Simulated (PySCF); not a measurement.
# Run report: CH6ClNO2Si, geometry relaxation

- system: CH6ClNO2Si, SMILES CO[Si](N)(O)Cl
- method: PBE0-D3(BJ)/def2-SVP geometry optimisation, gas phase (PySCF 2.14.0)

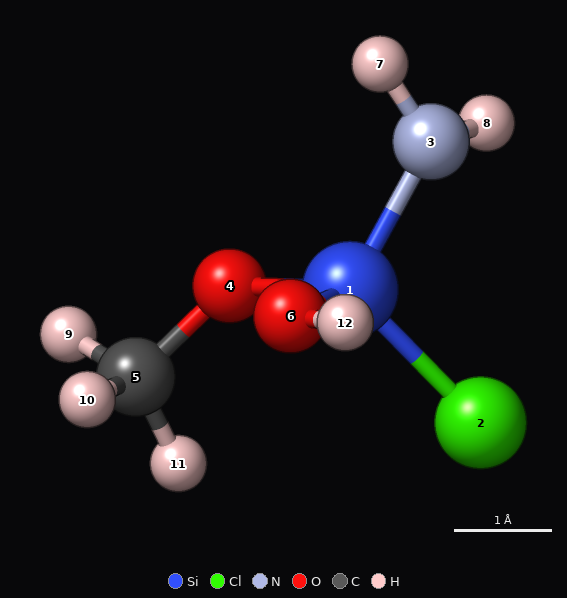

Fig. 1: The input geometry (ball-and-stick view, seen at a tilt; atoms are numbered from 1 in the order of the input). Bond lengths as drawn: Cl–Si 2.00 Å, C–H 1.07 to 1.11 Å, C–O 1.38 Å, H–N 1.00 to 1.01 Å, H–O 0.95 Å, N–Si 1.75 Å and O–Si 1.63 to 1.64 Å.

### Input file
```
{"job": {"xc": "PBE0", "basis": "def2-SVP", "d3": "d3bj", "grid": 2, "kind": "geom", "shake": 0.01}, "charge": 0, "multiplicity": 1}
Si    -0.585078    -0.387686     0.095632
Cl    -0.380068    -2.160992     0.993002
N     -2.031430     0.345635     0.763142
O      0.716423     0.585328     0.326336
C      1.990785     0.437097    -0.170101
O     -0.782294    -0.566091    -1.513009
H     -2.295934     1.237926     0.410734
H     -2.103184     0.339331     1.766841
H      2.543174     1.343974     0.148148
H      1.984902     0.344378    -1.235865
H      2.461573    -0.440187     0.283679
H     -1.480378    -1.106296    -1.851538
```

The first line tells a small driver script what to run in PySCF; the rest is the geometry in Å.

Launch command:
```bash
OMP_NUM_THREADS=1 python <driver script> task.json out
```

### Log
```
step   0  E = -995.81574076  max force = 0.039634
step   1  E = -995.82255567  max force = 0.011428
step   2  E = -995.82288663  max force = 0.005689
step   3  E = -995.82299500  max force = 0.001962
step   4  E = -995.82302259  max force = 0.001347
step   5  E = -995.82304036  max force = 0.001226
step   6  E = -995.82305081  max force = 0.000848
step   7  E = -995.82305907  max force = 0.000665
step   8  E = -995.82306374  max force = 0.000343
optimisation converged
```

### Trajectory as extended XYZ (Å, eV, eV/Å), 9 frames, from step=0 to step=8
```
12
Properties=species:S:1:pos:R:3:forces:R:3 step=0 energy=-27097.52653
Si   -0.5851   -0.3877    0.0956   -1.5147   2.0380   0.1874
Cl   -0.3801   -2.1610    0.9930    0.3141  -1.2027   0.6616
N    -2.0314    0.3456    0.7631    1.2162  -1.4108  -0.2584
O     0.7164    0.5853    0.3263   -1.3201  -0.1029   0.3239
C     1.9908    0.4371   -0.1701    0.5774   0.5222   1.1948
O    -0.7823   -0.5661   -1.5130    0.8453   0.4405  -0.3682
H    -2.2959    1.2379    0.4107   -0.2010   0.8786  -0.4090
H    -2.1032    0.3393    1.7668   -0.1025  -0.0246   0.4258
H     2.5432    1.3440    0.1482    0.2059  -0.3085  -0.3286
H     1.9849    0.3444   -1.2359    0.2023  -0.0713  -1.2078
H     2.4616   -0.4402    0.2837    0.4076  -0.2698  -0.0283
H    -1.4804   -1.1063   -1.8515   -0.6305  -0.4888  -0.1933
12
Properties=species:S:1:pos:R:3:forces:R:3 step=1 energy=-27097.71197
Si   -0.5465   -0.5579    0.0960    0.3920  -0.5876   0.0672
Cl   -0.2121   -2.4051    1.0187   -0.0862   0.2669  -0.1326
N    -1.9688    0.0621    0.7840   -0.0699   0.2708   0.0229
O     0.7875    0.3608    0.3377    0.0058   0.1706   0.0749
C     2.0811    0.1070   -0.1456   -0.1209  -0.0846  -0.1372
O    -0.6581   -0.7596   -1.5353   -0.1449  -0.0046  -0.0369
H    -2.2782    0.9722    0.4521   -0.0399  -0.0586   0.0231
H    -2.0872   -0.0061    1.7899   -0.0088  -0.0587  -0.0409
H     2.7269    0.9545    0.1165    0.0447   0.0739   0.0429
H     2.0856   -0.0076   -1.2446    0.0014  -0.0065   0.0587
H     2.5075   -0.8075    0.3009   -0.0225  -0.0220   0.0215
H    -1.3605   -1.3363   -1.8534    0.0494   0.0406   0.0364
12
Properties=species:S:1:pos:R:3:forces:R:3 step=2 energy=-27097.72098
Si   -0.5336   -0.5640    0.0925    0.0339  -0.2926   0.0953
Cl   -0.2132   -2.4044    1.0131   -0.0291   0.1654  -0.0878
N    -1.9585    0.0661    0.7792    0.0330   0.1174  -0.0051
O     0.7903    0.3684    0.3388   -0.0388   0.1163   0.0208
C     2.0812    0.1084   -0.1436    0.0093  -0.0446  -0.0181
O    -0.6670   -0.7585   -1.5381   -0.0057   0.0190  -0.0183
H    -2.2785    0.9721    0.4493   -0.0148  -0.0343   0.0072
H    -2.0863   -0.0149    1.7822   -0.0166  -0.0389  -0.0135
H     2.7311    0.9565    0.1185    0.0025  -0.0124   0.0006
H     2.0875   -0.0141   -1.2402    0.0053   0.0041   0.0055
H     2.4985   -0.8067    0.3113    0.0190  -0.0021  -0.0026
H    -1.3746   -1.3323   -1.8461    0.0022   0.0026   0.0160
12
Properties=species:S:1:pos:R:3:forces:R:3 step=3 energy=-27097.72392
Si   -0.5273   -0.5637    0.0930   -0.1009  -0.0419   0.0559
Cl   -0.2091   -2.3965    1.0066    0.0036   0.0292  -0.0154
N    -1.9541    0.0702    0.7764    0.0701   0.0128   0.0053
O     0.7912    0.3784    0.3399    0.0111   0.0428  -0.0082
C     2.0809    0.1050   -0.1417    0.0296  -0.0130   0.0166
O    -0.6667   -0.7514   -1.5378    0.0382   0.0120  -0.0257
H    -2.2845    0.9721    0.4490   -0.0049  -0.0046  -0.0039
H    -2.0969   -0.0280    1.7755   -0.0202  -0.0201  -0.0054
H     2.7375    0.9499    0.1148   -0.0062  -0.0125  -0.0027
H     2.0869   -0.0244   -1.2370   -0.0019   0.0032  -0.0125
H     2.4950   -0.8094    0.3186   -0.0024   0.0023  -0.0017
H    -1.3757   -1.3256   -1.8402   -0.0161  -0.0102  -0.0022
12
Properties=species:S:1:pos:R:3:forces:R:3 step=4 energy=-27097.72468
Si   -0.5260   -0.5599    0.0939   -0.0693   0.0408   0.0081
Cl   -0.2046   -2.3895    1.0045    0.0096  -0.0279   0.0154
N    -1.9525    0.0727    0.7763    0.0487  -0.0005   0.0121
O     0.7920    0.3854    0.3394    0.0060   0.0142  -0.0120
C     2.0805    0.1017   -0.1410    0.0149  -0.0075   0.0135
O    -0.6622   -0.7456   -1.5381    0.0221  -0.0007  -0.0136
H    -2.2889    0.9728    0.4507   -0.0029   0.0011  -0.0030
H    -2.1073   -0.0379    1.7721   -0.0161  -0.0136  -0.0070
H     2.7429    0.9427    0.1127   -0.0043  -0.0054  -0.0002
H     2.0856   -0.0312   -1.2361    0.0000   0.0023  -0.0059
H     2.4883   -0.8138    0.3226   -0.0006   0.0001  -0.0032
H    -1.3707   -1.3209   -1.8402   -0.0082  -0.0028  -0.0041
12
Properties=species:S:1:pos:R:3:forces:R:3 step=5 energy=-27097.72516
Si   -0.5257   -0.5546    0.0944   -0.0084   0.0630  -0.0287
Cl   -0.2016   -2.3827    1.0047    0.0070  -0.0458   0.0249
N    -1.9513    0.0763    0.7762    0.0156   0.0059   0.0095
O     0.7932    0.3918    0.3383   -0.0031  -0.0118  -0.0109
C     2.0809    0.0976   -0.1399   -0.0010   0.0031   0.0041
O    -0.6565   -0.7402   -1.5390   -0.0002  -0.0103   0.0061
H    -2.2928    0.9752    0.4532   -0.0016   0.0010   0.0006
H    -2.1207   -0.0490    1.7676   -0.0086  -0.0101  -0.0058
H     2.7487    0.9340    0.1137    0.0010   0.0002   0.0026
H     2.0863   -0.0360   -1.2351    0.0006   0.0010   0.0019
H     2.4815   -0.8203    0.3250   -0.0021  -0.0018  -0.0015
H    -1.3648   -1.3156   -1.8422    0.0010   0.0055  -0.0029
12
Properties=species:S:1:pos:R:3:forces:R:3 step=6 energy=-27097.72544
Si   -0.5255   -0.5504    0.0939    0.0264   0.0436  -0.0312
Cl   -0.2022   -2.3788    1.0065    0.0019  -0.0305   0.0164
N    -1.9502    0.0802    0.7752   -0.0061   0.0125   0.0029
O     0.7947    0.3951    0.3372   -0.0082  -0.0202  -0.0086
C     2.0820    0.0946   -0.1385   -0.0091   0.0065  -0.0009
O    -0.6524   -0.7373   -1.5400   -0.0091  -0.0121   0.0143
H    -2.2946    0.9789    0.4551   -0.0002  -0.0004   0.0039
H    -2.1324   -0.0581    1.7624   -0.0021  -0.0078  -0.0038
H     2.7539    0.9266    0.1187    0.0026   0.0024   0.0042
H     2.0892   -0.0363   -1.2341    0.0009   0.0006   0.0045
H     2.4761   -0.8267    0.3250   -0.0009  -0.0028  -0.0002
H    -1.3615   -1.3113   -1.8444    0.0038   0.0083  -0.0015
12
Properties=species:S:1:pos:R:3:forces:R:3 step=7 energy=-27097.72567
Si   -0.5252   -0.5469    0.0924    0.0342   0.0081  -0.0133
Cl   -0.2067   -2.3765    1.0089   -0.0027  -0.0024   0.0009
N    -1.9489    0.0854    0.7726   -0.0170   0.0115  -0.0057
O     0.7964    0.3960    0.3364   -0.0074  -0.0190  -0.0061
C     2.0841    0.0918   -0.1361   -0.0097   0.0085  -0.0014
O    -0.6488   -0.7363   -1.5413   -0.0077  -0.0093   0.0121
H    -2.2945    0.9849    0.4567    0.0014   0.0004   0.0057
H    -2.1444   -0.0673    1.7548    0.0030  -0.0048   0.0001
H     2.7591    0.9187    0.1290    0.0029   0.0012   0.0037
H     2.0949   -0.0324   -1.2324    0.0006   0.0004   0.0039
H     2.4716   -0.8346    0.3231   -0.0003  -0.0023   0.0004
H    -1.3603   -1.3065   -1.8470    0.0027   0.0078  -0.0003
12
Properties=species:S:1:pos:R:3:forces:R:3 step=8 energy=-27097.72579
Si   -0.5251   -0.5457    0.0907    0.0176  -0.0149   0.0070
Cl   -0.2133   -2.3763    1.0102   -0.0037   0.0146  -0.0086
N    -1.9483    0.0896    0.7692   -0.0152   0.0038  -0.0101
O     0.7977    0.3942    0.3366   -0.0018  -0.0086  -0.0035
C     2.0860    0.0901   -0.1335   -0.0051   0.0056   0.0002
O    -0.6464   -0.7371   -1.5427   -0.0003  -0.0044   0.0032
H    -2.2924    0.9910    0.4575    0.0030   0.0020   0.0057
H    -2.1521   -0.0728    1.7481    0.0043  -0.0018   0.0020
H     2.7624    0.9131    0.1404    0.0013  -0.0005   0.0025
H     2.1004   -0.0260   -1.2306    0.0004   0.0006   0.0015
H     2.4692   -0.8408    0.3202    0.0003  -0.0014   0.0003
H    -1.3610   -1.3028   -1.8493   -0.0008   0.0051  -0.0002
```

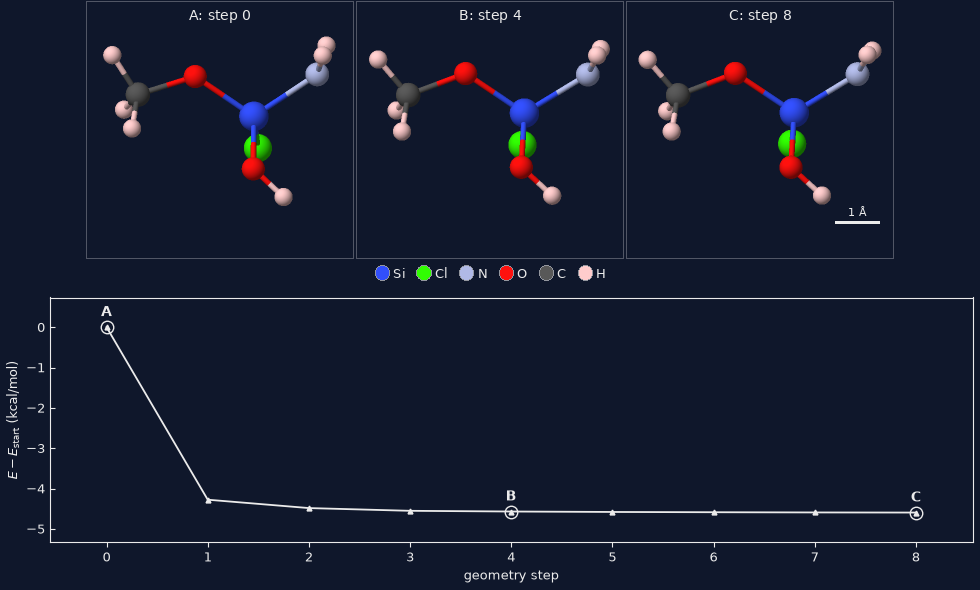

Fig. 2: Frames of the relaxation (ball-and-stick view, seen at a tilt) above the curves, on which the letters mark them (steps are counted from 0).

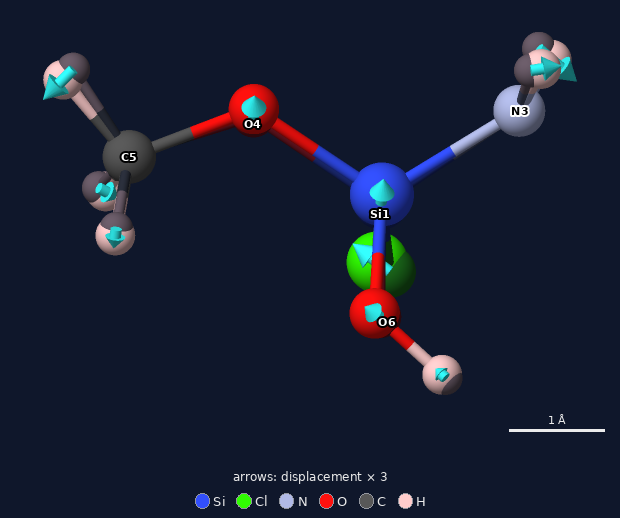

Fig. 3: Start (faint) and end (solid) with the displacements as teal arrows, magnified 3 times (ball-and-stick view, seen at a tilt). The two geometries are laid on each other by the best rigid fit. H8 moves most after the best rigid fit: 0.19 Å. Largest moves by element: H 0.19 Å, Cl 0.17 Å, Si 0.12 Å, O 0.12 Å, C 0.03 Å, N 0.01 Å. Among the contacts that change: Si1–Cl2 1.998 → 2.072 Å, Si1–N3 1.754 → 1.700 Å, C5–H10 1.070 → 1.103 Å, O4–C5 1.376 → 1.405 Å. Among the angles that change: Si1–O6–H12 120.3° → 116.0°, Si1–O4–C5 128.3° → 124.4°, Cl2–Si1–O4 112.4° → 108.6°. After 8 geometry steps the energy has fallen by 4.60 kcal/mol. Largest force component: 2 eV/Å at the start, 0.018 eV/Å at the end. (Atoms are counted from 1 in the order of the input.)

### Summary

```csv
quantity,value
outcome,converged
total energy,−995.823064 hartree
dipole moment,1.48 D
point group,C1
hardware,"1 CPU thread, shared host"
wall time,74 s
peak memory,0.65 GiB
```

Hardware: one thread of Arm Neoverse V1. The machine was shared with other jobs.
